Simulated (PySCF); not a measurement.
# C₂H₁₀O₄Si₃ (SMILES CO[SiH2]O[SiH2]C(=O)O[SiH3]): what the fields show

```xyz
19

C    -3.9517    0.0450    0.4927
O    -2.8026    0.3312   -0.2403
Si   -1.2596    0.1235    0.1852
O    -0.5111    0.6413   -1.1557
Si    0.8028    0.9526   -2.0259
C     2.3134    0.4743   -0.9470
O     3.4752    0.5747   -1.2585
O     1.9586   -0.0004    0.2472
Si    3.0676   -0.4650    1.3930
H    -4.0679   -1.0338    0.6232
H    -3.9137    0.5100    1.4807
H    -4.8096    0.4344   -0.0564
H    -0.8893    0.9830    1.3065
H    -0.9342   -1.2828    0.4073
H     0.8387    2.3862   -2.3004
H     0.7682    0.1127   -3.2192
H     3.8747   -1.5631    0.8718
H     3.8938    0.6833    1.7501
H     2.1368   -0.8675    2.4382
```

Geometry: GFN2-xTB.

Theory: PBE0/pcSseg-1, SCF density, gas phase, non-relativistic in PySCF.

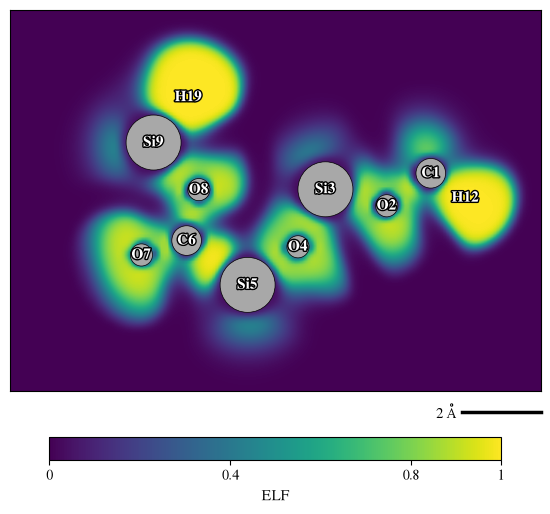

Figure 1. Electron localisation function on the plane of atoms Si5, C6 and O8. Grey discs cover the atomic cores.

Q: Read the bonding off the picture.

A: The plane passes through C, O, Si and H nuclei. C–O (1.21 Å): the ELF peaks at about 0.85 between the atoms; a short, multiple covalent bond. Si–O (1.61 Å): the ELF peaks at about 0.85 between the atoms (a polar covalent bond). C–Si (1.92 Å): the ELF peaks at about 1 between the atoms: localised, covalent bonding. C–H (1.09 Å): the ELF climbs to about 1 towards the hydrogen, as it does in any bond to H: a covalent bond by its length. C–O (1.33 Å): the ELF peaks at about 0.85 between the atoms: a shared but strongly polarised pair. The ELF also peaks beside O7, O4 and O2, away from the bonds: lone-pair regions.

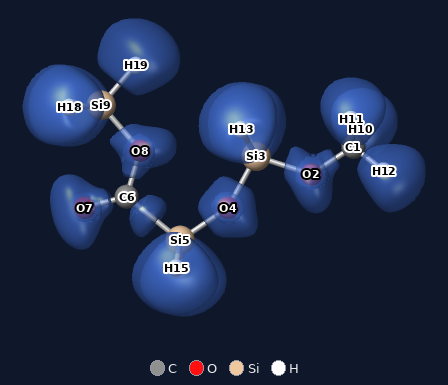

Figure 2. Isosurface of the electron localisation function at 0.75 (blue), seen across its widest extent. Core shells and regions of very low density are left out.

Q: What do the ELF domains correspond to?

A: At this value the surface marks out one region between bonded C–Si atoms (shared pairs), ten regions around hydrogen nuclei, three regions on O in which the atom's valence shell and bonds are merged and one region wrapped around O (its lone pairs, merged into a ring or cap).

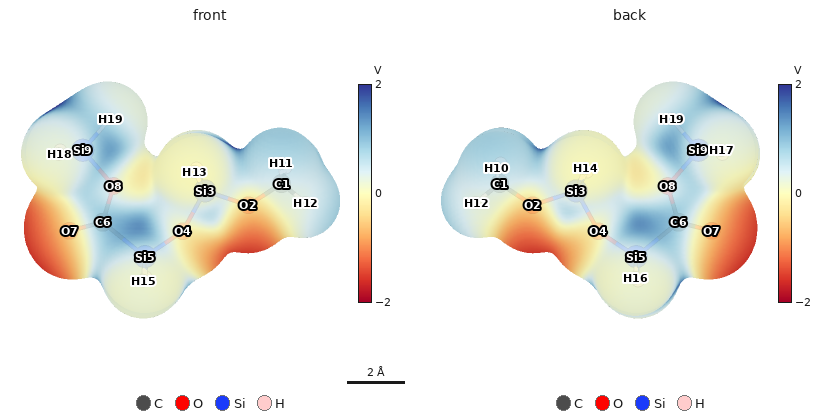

Figure 3. The molecular electrostatic potential painted on the density surface at 0.002 e/bohr³, seen from the front and from behind; red is negative and blue positive.

Q: Which sites attract a positive test charge, and which a negative one?

A: A positive charge is drawn to the negative regions and a negative charge to the positive ones. The most negative region (about −1.5 V) lies over O2 and O7, the most positive (about +1.9 V) over Si3 and Si9.

Q: How polar is the molecule by this calculation?

A: Its dipole moment is 2.90 D.

The PBE0/pcSseg-1 NMR shielding run behind this (19 atoms in its input) took 2.8 min (wall time) on one thread of Intel Xeon at 2.5 GHz, with a peak memory of 0.99 GiB. The host was shared with other jobs, which can slow a run.
